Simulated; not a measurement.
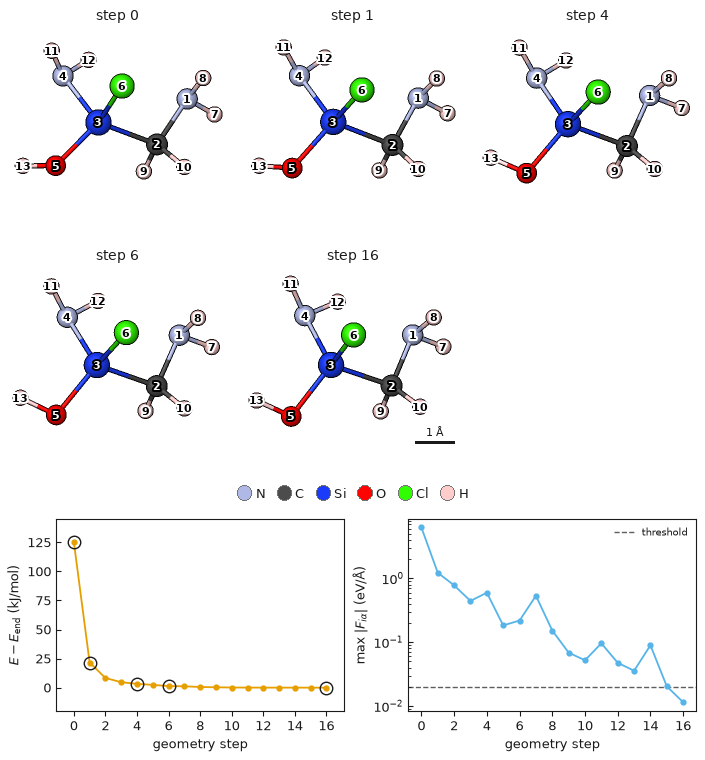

Frames of a relaxation of CH7ClN2OSi, marked on the history of the run. The picture is a ball-and-stick view, seen at a tilt.

The run prepares the start of a later molecular dynamics calculation, from a guessed geometry.

These are results of an electronic-structure code, RKS r2SCAN-D4/STO-3G, not measurements.

Input file:
```yaml
crystal:
  periodic: [false, false, false]
  atoms:
    - { symbol: "N", position_ang: [0.101, -1.9654, 0.1275] }
    - { symbol: C, position_ang: [-0.6098, -0.7519, 0.7278] }
    - { symbol: Si, position_ang: [0.0968, 0.875, 0.1155] }
    - { symbol: "N", position_ang: [0.3737, 0.893, -1.5638] }
    - { symbol: O, position_ang: [-0.7413, 2.232, 0.3911] }
    - { symbol: Cl, position_ang: [1.9797, 1.1767, 0.9329] }
    - { symbol: H, position_ang: [-0.4063, -2.7642, 0.4222] }
    - { symbol: H, position_ang: [1.0407, -1.9907, 0.4795] }
    - { symbol: H, position_ang: [-1.6636, -0.7582, 0.5034] }
    - { symbol: H, position_ang: [-0.5357, -0.82, 1.8424] }
    - { symbol: H, position_ang: [1.1798, 1.3292, -1.7482] }
    - { symbol: H, position_ang: [0.4451, -0.0868, -1.814] }
    - { symbol: H, position_ang: [-1.2396, 2.5965, -0.4014] }
basis:
  gaussian: { orbitals: STO-3G }
hamiltonian:
  xc: r2scan
  dispersion: d4
relax:
  f_tol: 0.02
  max_steps: 40
scf:
  lower_state_search: "off"
```

Run as
```bash
dft run input.yaml --threads 1 --pin off --max-ram 2048MiB --backend cpu --events-out ev --progress --plain --runs-dir out
```

**Describe the path.**

The energy falls by 125.3 kJ/mol in 16 geometry steps. The largest force component goes from 6.3 to 0.011 eV/Å. H13 moves most after the best rigid fit: 0.64 Å. Largest moves by element: H 0.64 Å, O 0.35 Å, Cl 0.29 Å, N 0.28 Å, Si 0.09 Å, C 0.04 Å. Among the contacts that change: N4–H11 0.935 → 1.048 Å, Si3–Cl6 2.075 → 2.152 Å, Si3–O5 1.619 → 1.689 Å, N1–H7 0.991 → 1.061 Å. Among the angles between lasting bonds that change: Si3–O5–H13 115.3° → 104.8°, N4–Si3–O5 104.1° → 114.5°, H7–N1–H8 110.8° → 101.5°. Among other motions, groups turn about Si3–O5 by about 65°. The run took 90 s on 1 thread of Arm Neoverse V1, with other jobs on the host, peak memory 0.17 GiB. From step 0 to 1: Cl6 moves most (0.20 Å), energy −103.7 kJ/mol. From step 1 to 4: H13 moves most (0.34 Å), energy −18.3 kJ/mol. From step 4 to 6: H13 moves most (0.20 Å), energy −1.90 kJ/mol. From step 6 to 16: Cl6 moves most (0.22 Å), energy −1.37 kJ/mol.

Limits of the set-up: STO-3G is a minimal basis, so the numbers are rough.
